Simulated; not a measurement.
MgO (slab)

```
Mg O
1.0
     3.13700    0.00000    0.00000
    -1.56850    2.71672    0.00000
     0.00000    0.00000   28.00000
Mg O
1 1
Direct
  0.33333 0.66667 0.50511
  0.66667 0.33333 0.49489
```

A point of a scan over the structure, not its minimum; not relaxed (largest force 1.1 eV/Å).

The calculation used an electronic-structure code, DFT PBE, scalar-relativistic, plane waves, PAW.

In a PAW calculation such maps are meaningful between the atoms, not at the nuclei.

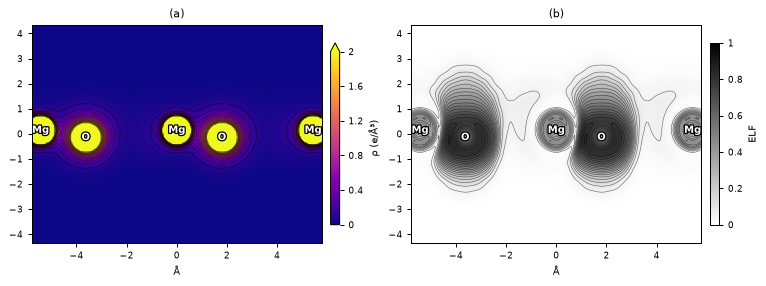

Figure 1. (a) valence electron density; (b) ELF on the (110) plane of the calculation cell, a cut from vacuum to vacuum.

> Describe what can be read from this map.

The section cuts through Mg and O sites. Mg–O (1.83 Å): the density is about 0.61 e/Å³ at the midpoint; the ELF peaks at about 0.85 in the valence shell of O, 0.6 Å from its nucleus, and is about 0.35 at the midpoint; a largely ionic contact. The density dies away to nearly zero in the vacuum.

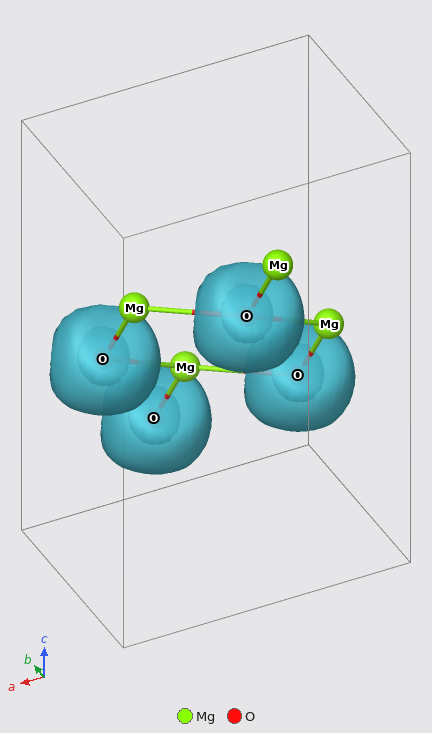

Figure 2. Isosurface of the ELF at 0.75 (cyan), seen at an oblique angle. Core shells and regions of very low density are left out. Sticks mark near contacts.

> Identify the bonds, lone pairs and shells in this picture.

The surface consists of one region wrapped around O (its valence shell), counted in one cell of 2 atoms. Counts are for one cell; the picture repeats the cell along the surface.

> Metal or insulator at this level of theory?

It is gapped, with a Kohn–Sham gap of 2.8 eV on the k-point mesh, an upper bound to the gap of this method.

Time and hardware: the PBE single point behind this (2 atoms in its input) took 2.8 s of wall time on 4 threads of Arm Neoverse N1, with a peak memory of 0.47 GiB. The command was `dft run input.yaml --threads 4 --pin off --max-ram 12288MiB --backend cpu --events-out ev --progress --plain --runs-dir out`. The host was shared, so the time is rough. The program was a development build.
